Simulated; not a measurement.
# Single-point calculation, with input and output: LaTiO$_{3}$ (part 1 of 2)

- system: LaTiO$_{3}$ (20 atoms in the cell)
- method: DFT PBE+U, scalar-relativistic, plane waves, PAW, Ueff = 4 eV on Ti d, spin-polarised

The structure was built on a prototype by a generator; it need not be a known phase. It belongs to a series of runs on one base structure; here: the perfect crystal in a cell of 20 atoms. Figures and captions count atoms from 1; the log counts them from 0 in places.

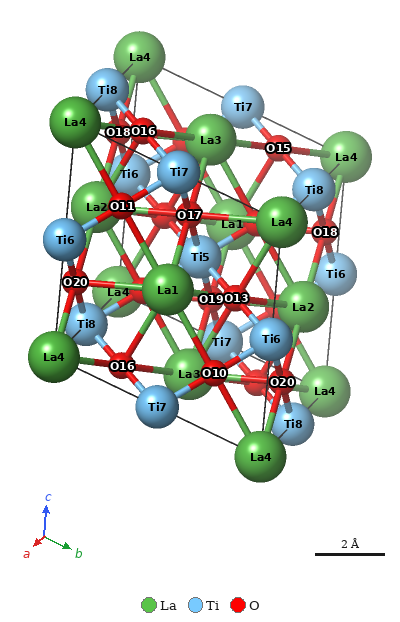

Fig. 1: The structure (ball-and-stick view of the cell of the calculation, seen slightly off an axis; atoms are numbered from 1 in the order of the input). An atom can appear more than once, as a periodic image.

### The input
```yaml
crystal:
  lattice:
    - [-3.9792289022, 3.9792289022, 3.9792289022]
    - [3.9792289022, -3.9792289022, 3.9792289022]
    - [3.9792289022, 3.9792289022, -3.9792289022]
  atoms:
    - { symbol: La, position: [0.0, 0.5, 0.5], spin: 0.15 }
    - { symbol: La, position: [0.5, 0.0, 0.5], spin: 0.15 }
    - { symbol: La, position: [0.5, 0.5, 0.0], spin: 0.15 }
    - { symbol: La, position: [0.0, 0.0, 0.0], spin: 0.15 }
    - { symbol: Ti, position: [0.5, 0.5, 0.5], spin: 0.63 }
    - { symbol: Ti, position: [0.0, 0.0, 0.5], spin: 0.63 }
    - { symbol: Ti, position: [0.0, 0.5, 0.0], spin: 0.63 }
    - { symbol: Ti, position: [0.5, 0.0, 0.0], spin: 0.63 }
    - { symbol: O, position: [0.5, 0.25, 0.25] }
    - { symbol: O, position: [0.0, 0.75, 0.25] }
    - { symbol: O, position: [0.0, 0.25, 0.75] }
    - { symbol: O, position: [0.5, 0.75, 0.75] }
    - { symbol: O, position: [0.75, 0.75, 0.5] }
    - { symbol: O, position: [0.25, 0.25, 0.5] }
    - { symbol: O, position: [0.25, 0.75, 0.0] }
    - { symbol: O, position: [0.75, 0.25, 0.0] }
    - { symbol: O, position: [0.75, 0.5, 0.75] }
    - { symbol: O, position: [0.25, 0.0, 0.75] }
    - { symbol: O, position: [0.25, 0.5, 0.25] }
    - { symbol: O, position: [0.75, 0.0, 0.25] }
basis:
  ecutwfc: 420
  xc_grid: 2
kpoints:
  mp_grid: { grid: [4, 4, 4], shift: [0.5, 0.5, 0.5] }
hamiltonian:
  xc: pbe
  hubbard: { sites: [{ species: Ti, l: d, u_eff: 4.0 }] }
scf:
  occupations: { method: gaussian, width: 0.05 }
  lower_state_search: "off"
output:
  forces: true
  stress: true
  eigenvalues: true
  populations: true
magnetization:
  spin_polarized: true
```

Launched with:
```bash
dft run input.yaml --threads 8 --pin off --max-ram 14336MiB --backend cpu --events-out ev --progress --plain --runs-dir out
```

### Log
```
La: projections on atomic orbitals take those of the free atom [Kr 4d10] 4f0 5s2 5p6 5d1 6s2, of charge +0.00 (hamiltonian.pseudopotentials.projection_atoms); the dataset's partial waves leave at most 1.9e-5 of an orbital's norm unspanned inside its sphere
Ti: projections on atomic orbitals take those of the free atom [Ne] 3s2 3p6 3d2 4s2, of charge +0.00 (hamiltonian.pseudopotentials.projection_atoms); the dataset's partial waves leave at most 4.1e-7 of an orbital's norm unspanned inside its sphere
O: projections on atomic orbitals take those of the free atom [He] 2s2 2p4, of charge +0.00 (hamiltonian.pseudopotentials.projection_atoms); the dataset's partial waves leave at most 1.9e-8 of an orbital's norm unspanned inside its sphere
Engine: dft, x86_64-unknown-linux-gnu
Pseudopotentials: kind: paw
Pseudopotential: La, paw, valence charge 11, recommended cutoff 420 eV (normal), La.paw
Pseudopotential: Ti, paw, valence charge 12, recommended cutoff 420 eV (normal), Ti.paw
Pseudopotential: O, paw, valence charge 6, recommended cutoff 420 eV (normal), O.paw
Functional definition: PBE
  parameter kappa = 0.804
  parameter beta = 0.06672455060314922
  exchange = pbe_x(kappa = kappa, mu = beta*pi^2/3)
  correlation = pbe_c(beta = beta)
Crystal: 20 atoms, lattice volume = 252.033 Å³
Basis set: ecut = 420 eV, 4921 PW (Γ), exchange–correlation on 96×96×96 points (8 copies of the dense FFT grid, shifted against one another)
Bands: 104, of which v1, the nominal top of the filled ones, is band 82 counted from 1 (81 counted from 0)
Symmetry: 192 space group operations
Space group: Pm-3m (ITA 221), of the structure as read, at distance tolerance 6.3e-5 Å
Magnetic group: BNS 221.92 (UNI 1594), of the structure as read, at distance tolerance 6.3e-5 Å
k-points: 6 of 64
Non-local potential: La, projectors of the file, l = 0: 3, l = 1: 2, l = 2: 2, l = 3: 3
Non-local potential: Ti, projectors of the file, l = 0: 3, l = 1: 2, l = 2: 3, l = 3: 1
Non-local potential: O, projectors of the file, l = 0: 2, l = 1: 2, l = 2: 1
PAW form: soft (Blöchl's): semilocal exchange-correlation on the pseudo side does not see the compensation charge
PAW one-centre angular grid: La, 590 points (default); XC on 64 Gauss nodes
PAW one-centre angular grid: Ti, 590 points (default); XC on 64 Gauss nodes
PAW one-centre angular grid: O, 110 points (default); XC on 64 Gauss nodes
Initial density: superposition of atomic densities (chi_scale 0.1, normalization cell, long waves kept (reshape's long-wave potential 0.00 eV rms))
Starting moments: Σ|m| = 3.12 μB on 8 of 20 sites
Initial wavefunctions: pseudopotential atomic-orbital guess
Functional: x = pbe(κ = 0.804, μ = 0.2195149727645171), c = pbe(β = 0.06672455060314922)
SCF iter   1: F=—  HF=-41829.034192 eV  |F-HF|=—  |Δ(HF+E_count)|=         —  Δρ=7.66e-2 (↑7.66e-2 ↓2.61e-2)  dr2=3.48e1  dr2_m=2.15e0  M=3.078 μB ∫|m|=3.784 μB  β_m=0.30  ethr=3.10e-3  ⟨swp⟩=4.0  Hψ=4618  notcnv=0
preconditioner: auto → Kerker (q_TF=auto, 2.540 Å⁻¹)  [metal: Δε(μ)=0.002 eV  Ē_g=10.371 eV  σ=0.050 eV  W_gap=0.02  n_scr=78 (ndim 8)  ℏωp=26.0 eV  f_vac=0.000  D(μ)=80.98/eV (n_scr^D=1864)]
spin=Collinear: Kerker preconditioning applied to the charge; magnetization (m = ρ↑ − ρ↓) channel mixes plain (no charge-response kernel on spin).
SCF iter   2: F=—  HF=-41826.629102 eV  |F-HF|=—  |Δ(HF+E_count)|=    2.41e0  Δρ=1.96e-2 (↑1.96e-2 ↓1.69e-2)  dr2=1.61e0  dr2_m=1.45e-1  M=2.598 μB ∫|m|=3.022 μB  β_m=0.30  ethr=3.10e-3  ⟨swp⟩=5.8  Hψ=3727  notcnv=0  defer=2
SCF iter   3: F=—  HF=-41826.931499 eV  |F-HF|=—  |Δ(HF+E_count)|=   3.02e-1  Δρ=1.41e-2 (↑1.41e-2 ↓1.24e-2)  dr2=7.61e-1  dr2_m=8.28e-2  M=3.150 μB ∫|m|=3.542 μB  β_m=0.30  ethr=9.80e-4  ⟨swp⟩=4.2  Hψ=1831  notcnv=0  defer=79
SCF iter   4: F=—  HF=-41827.390695 eV  |F-HF|=—  |Δ(HF+E_count)|=   4.59e-1  Δρ=7.30e-3 (↑6.72e-3 ↓7.30e-3)  dr2=5.83e-1  dr2_m=1.96e-2  M=3.151 μB ∫|m|=3.643 μB  β_m=0.30  ethr=4.64e-4  ⟨swp⟩=5.5  Hψ=3536  notcnv=0  defer=98
SCF iter   5: F=—  HF=-41827.437458 eV  |F-HF|=—  |Δ(HF+E_count)|=   4.68e-2  Δρ=1.10e-2 (↑1.10e-2 ↓3.77e-3)  dr2=3.48e-1  dr2_m=1.10e-1  M=3.770 μB ∫|m|=4.208 μB  β_m=0.30  ethr=3.55e-4  ⟨swp⟩=5.5  Hψ=3130  notcnv=0  defer=106
SCF iter   6: F=—  HF=-41827.519095 eV  |F-HF|=—  |Δ(HF+E_count)|=   8.16e-2  Δρ=7.93e-3 (↑7.93e-3 ↓3.89e-3)  dr2=1.46e-1  dr2_m=7.39e-2  M=3.960 μB ∫|m|=4.468 μB  β_m=0.30  ethr=2.12e-4  ⟨swp⟩=3.7  Hψ=1864  notcnv=0  defer=125
SCF iter   7: F=—  HF=-41827.579498 eV  |F-HF|=—  |Δ(HF+E_count)|=   6.04e-2  Δρ=4.96e-3 (↑4.96e-3 ↓3.32e-3)  dr2=4.87e-2  dr2_m=3.57e-2  M=3.971 μB ∫|m|=4.557 μB  β_m=0.30  ethr=8.89e-5  ⟨swp⟩=3.8  Hψ=1854  notcnv=0  defer=129
SCF iter   8: F=—  HF=-41827.616746 eV  |F-HF|=—  |Δ(HF+E_count)|=   3.72e-2  Δρ=2.70e-3 (↑2.31e-3 ↓2.70e-3)  dr2=2.86e-3  dr2_m=1.37e-2  M=3.940 μB ∫|m|=4.597 μB  β_m=1.00  ethr=2.97e-5  ⟨swp⟩=3.9  Hψ=1910  notcnv=0  defer=136
SCF iter   9: F=—  HF=-41827.648136 eV  |F-HF|=—  |Δ(HF+E_count)|=   3.14e-2  Δρ=2.73e-3 (↑2.73e-3 ↓5.68e-4)  dr2=3.75e-2  dr2_m=5.04e-3  M=3.998 μB ∫|m|=4.763 μB  β_m=0.30  ethr=1.74e-6  ⟨swp⟩=3.3  Hψ=2369  notcnv=0  defer=136
SCF iter  10: F=—  HF=-41827.657782 eV  |F-HF|=—  |Δ(HF+E_count)|=   9.65e-3  Δρ=1.98e-3 (↑1.98e-3 ↓5.33e-4)  dr2=1.76e-2  dr2_m=2.73e-3  M=3.998 μB ∫|m|=4.794 μB  β_m=0.30  ethr=1.74e-6  ⟨swp⟩=2.9  Hψ=2195  notcnv=0  defer=131
SCF iter  11: F=—  HF=-41827.661890 eV  |F-HF|=—  |Δ(HF+E_count)|=   4.11e-3  Δρ=8.56e-4 (↑8.56e-4 ↓5.41e-4)  dr2=1.87e-3  dr2_m=9.68e-4  M=3.996 μB ∫|m|=4.818 μB  β_m=0.30  ethr=1.74e-6  ⟨swp⟩=3.0  Hψ=2288  notcnv=0  defer=141
Mixer restart at iter 11: flushing history
spin-set hold released at iteration 11 (site moments contracting): the magnetisation degrees of freedom join the quasi-Newton model from the next iteration; the mixer history was flushed
SCF iter  12: F=—  HF=-41827.664921 eV  |F-HF|=—  |Δ(HF+E_count)|=   3.03e-3  Δρ=8.00e-4 (↑8.00e-4 ↓4.58e-4)  dr2=1.92e-3  dr2_m=7.92e-4  M=3.997 μB ∫|m|=4.837 μB  β_m=0.54  ethr=1.14e-6  ⟨swp⟩=2.0  Hψ=1530  notcnv=0  defer=141
SCF iter  13: F=—  HF=-41827.668947 eV  |F-HF|=—  |Δ(HF+E_count)|=   4.03e-3  Δρ=2.71e-4 (↑2.71e-4 ↓1.99e-4)  dr2=2.55e-4  dr2_m=5.90e-5  M=3.998 μB ∫|m|=4.900 μB  β_m=0.67  ethr=1.14e-6  ⟨swp⟩=2.6  Hψ=2276  notcnv=0  defer=141
SCF iter  14: F=—  HF=-41827.668942 eV  |F-HF|=—  |Δ(HF+E_count)|=   4.79e-6  Δρ=1.75e-4 (↑1.75e-4 ↓7.56e-5)  dr2=2.29e-4  dr2_m=2.30e-5  M=3.998 μB ∫|m|=4.906 μB  β_m=0.71  ethr=1.56e-7  ⟨swp⟩=2.2  Hψ=1989  notcnv=0  defer=141
SCF iter  15: F=—  HF=-41827.668923 eV  |F-HF|=—  |Δ(HF+E_count)|=   1.91e-5  Δρ=6.18e-5 (↑6.18e-5 ↓3.07e-5)  dr2=1.26e-5  dr2_m=2.58e-6  M=3.997 μB ∫|m|=4.913 μB  β_m=0.85  ethr=1.40e-7  ⟨swp⟩=2.0  Hψ=1617  notcnv=0  defer=141
SCF iter  16: F=—  HF=-41827.668699 eV  |F-HF|=—  |Δ(HF+E_count)|=   2.24e-4  Δρ=2.00e-5 (↑2.00e-5 ↓1.38e-5)  dr2=1.71e-6  dr2_m=1.01e-7  M=3.998 μB ∫|m|=4.913 μB  β_m=0.87  ethr=7.71e-9  ⟨swp⟩=3.0  Hψ=2338  notcnv=0  defer=141
SCF iter  17: F=—  HF=-41827.668700 eV  |F-HF|=—  |Δ(HF+E_count)|=   4.79e-7  Δρ=9.18e-6 (↑8.43e-6 ↓9.18e-6)  dr2=7.55e-7  dr2_m=2.29e-8  M=3.998 μB ∫|m|=4.914 μB  β_m=0.78  ethr=1.04e-9  ⟨swp⟩=2.0  Hψ=1869  notcnv=0  defer=141
SCF iter  18: F=-41827.668700 eV  HF=-41827.668700 eV  |F-HF|=4.37e-11  |Δ(HF+E_count)|=   1.17e-8  Δρ=2.17e-6 (↑2.17e-6 ↓1.83e-6)  dr2=3.84e-8  dr2_m=1.20e-9  M=3.998 μB ∫|m|=4.914 μB  ethr=6.10e-11  ⟨swp⟩=13.7  Hψ=6551  notcnv=0
SCF 1 converged in 18 iterations: F = -41827.668700 eV  dr2 = 3.84e-8
  greatest PAW one-centre occupation: 0.999 electrons in one spin orbital (limit 2), on the Ti atom at site 7 (counted from 0), in its partial waves of l = 0
```

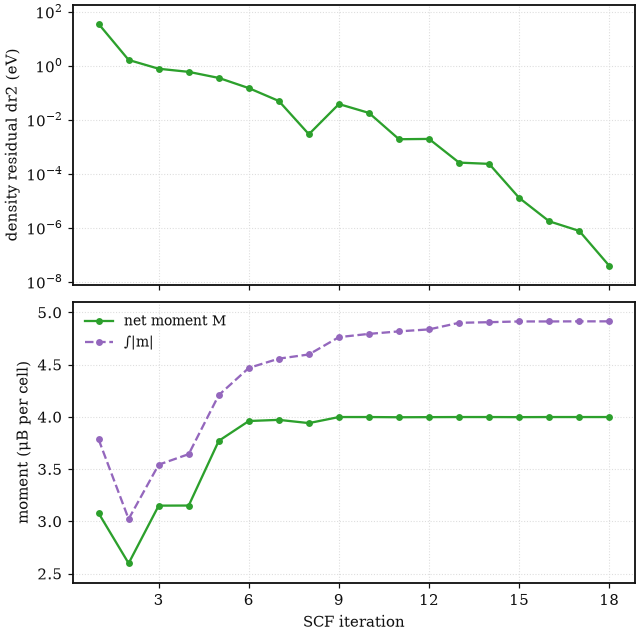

Fig. 2: Convergence of the self-consistent field: density residual dr2 and magnetic moment against the SCF iteration. The residual comes down, with one marked jump up, by a factor of about 15, at step 9. The net moment goes from 3.1 to 4.0 μB per cell.

```
SCF converged after 18 iterations
Magnetization: 3.9977 μB (83.9988 up, 80.0012 down)
Absolute magnetization: 4.9122 μB (∫|ρ↑−ρ↓|, with the PAW one-centre terms)
Spin contamination: 0.0701 ħ² per cell (⟨S²⟩ above its minimum at these occupations)
Per-site moments (μB) at R_I (Å): [(0.14202423042725607, 1.1606676430136373), (0.14202423042725607, 1.1606676430136373), (0.14202423042725607, 1.1606676430136373), (0.14202423042725607, 1.1606676430136373), (0.568459691662993, 0.82071596107875), (0.5684596916629929, 0.8207159610787499), (0.5684596916629929, 0.8207159610787499), (0.5684596916629929, 0.8207159610787499), (-0.03513086006603877, 0.82071596107875), (-0.03513086006603877, 0.82071596107875), (-0.03513086006603877, 0.82071596107875), (-0.03513086006603873, 0.8207159610787499), (-0.03513086006603881, 0.8207159610787499), (-0.035130860066038806, 0.82071596107875), (-0.035130860066038806, 0.82071596107875), (-0.035130860066038806, 0.82071596107875), (-0.03513086006603884, 0.8207159610787499), (-0.03513086006603884, 0.82071596107875), (-0.03513086006603884, 0.82071596107875), (-0.03513086006603884, 0.82071596107875)]
Free energy (F): -41827.668700 eV
Harris-Foulkes:  -41827.668700 eV  (|F-HF|=4.37e-11)
Internal energy: -41827.653193 eV  (E = F + TS)
E sigma→0 (E₀):  -41827.660946 eV
Entropy (-TS):   -0.015507 eV (-0.775 meV/atom)
Fermi energy:    14.762780 eV
--- Per-component energies (eV) ---
  E_band       = -472.356831
  E_kinetic    = 3961.528137
  E_local      = -8402.409158  (includes V_loc(G=0)·N_el)
  E_nonlocal   = 989.576704
  E_hartree    = 3278.013332
  E_xc         = -1840.699035
  E_vxc        = -2219.125646  (∫ρ·V_xc dr)
  E_hubbard    = 13.500038  (on-site DFT+U / exact-exchange correction)
  E_vhub       = 8.009932  (the Hubbard potential's part of the band-sum identity)
  E_paw        = -27755.426277  (= ΣΔE_a)
  E_vpaw       = -1365.982241  (= ΣTr[D̂ρ^β])
  E_aug_tail   = 0.030085  (compensation charges beyond the density's cutoff)
  E_ewald      = -12071.767018
  E_smearing   = -0.015507  (= −TS)
  E_closure    = 0.000000  (closes the sum)
  Σ components = -41827.668700   (vs F -41827.668700, Δ=0.00e0)
--- Forces (eV/Å), atoms counted from 1 ---
  atom   1  La     0.00000000    -0.00000000     0.00000000
  atom   2  La     0.00000000    -0.00000000     0.00000000
  atom   3  La     0.00000000    -0.00000000    -0.00000000
  atom   4  La     0.00000000    -0.00000000     0.00000000
  atom   5  Ti     0.00000000    -0.00000000     0.00000000
  atom   6  Ti     0.00000000    -0.00000000    -0.00000000
  atom   7  Ti     0.00000000    -0.00000000    -0.00000000
  atom   8  Ti     0.00000000    -0.00000000     0.00000000
  atom   9  O     -0.00000000    -0.00000000    -0.00000000
  atom  10  O      0.00000000     0.00000000     0.00000000
  atom  11  O     -0.00000000    -0.00000000     0.00000000
  atom  12  O      0.00000000    -0.00000000    -0.00000000
  atom  13  O      0.00000000    -0.00000000    -0.00000000
  atom  14  O      0.00000000     0.00000000     0.00000000
  atom  15  O     -0.00000000    -0.00000000     0.00000000
  atom  16  O     -0.00000000     0.00000000     0.00000000
  atom  17  O     -0.00000000     0.00000000    -0.00000000
  atom  18  O      0.00000000    -0.00000000     0.00000000
  atom  19  O     -0.00000000     0.00000000    -0.00000000
  atom  20  O     -0.00000000    -0.00000000    -0.00000000
  max |Σ_I F_I| component: 3.75e-25 eV/Å
--- Stress (GPa, compression-positive) ---
       -0.008490      -0.000000       0.000000
       -0.000000      -0.008490       0.000000
       -0.000000       0.000000      -0.008490
  P = ⅓ Tr σ = -0.0085 GPa (-0.085 kbar)
--- Band table (eV; the first three rows and the last of 12) ---
```

Cost: the PBE+U single point behind this (20 atoms in its input) took 14 s on 8 threads of Intel Xeon Platinum 8259CL (Skylake/Cascade Lake), with a peak memory of 1.6 GiB. The host was shared, and the program was a development build.
